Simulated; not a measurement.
# Yb on the Na site in NaF: how the atoms around it move

Yb on the Na site in NaF, a crystal with space group Fm3̄m: charge state +2, in a supercell of 64 atoms whose total spin moment was set to 1 μB. The atoms were relaxed with PBE+U.

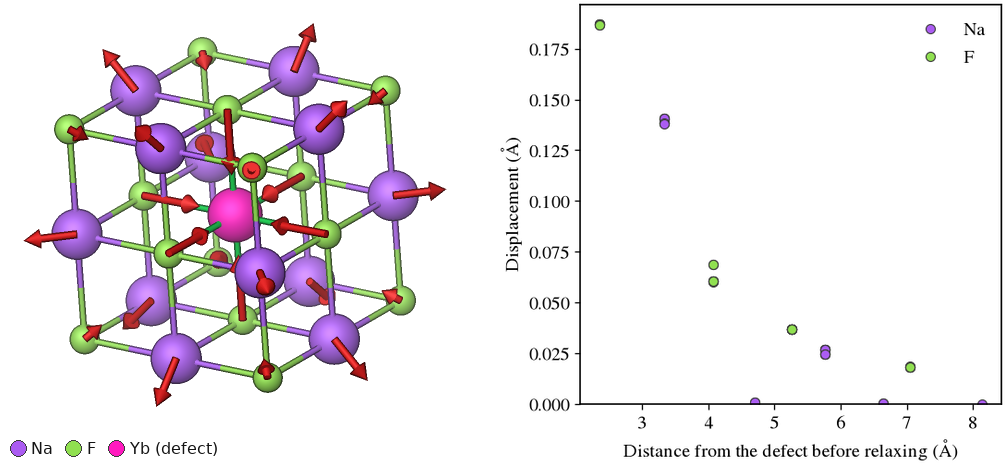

Left: the surroundings of the defect before relaxing, with arrows 8 times as long as the displacements. Right: how far each other atom moves.

The nearest neighbours of the Yb atom are six F. Their distance from it shrinks from 2.35 to 2.16 Å on average. The largest displacement of another atom is 0.19 Å; beyond 4.7 Å, half the shortest distance between a defect and its periodic image, no atom moves by more than 0.04 Å.

Cost of the run (relaxation of atoms, PBE+U, spin-polarised, Na31YbF32, 64 atoms, charge +2, k-mesh 1×1×1, cutoff 420 eV): 10 min of wall time on 4 threads of Arm Neoverse V2, shared host.
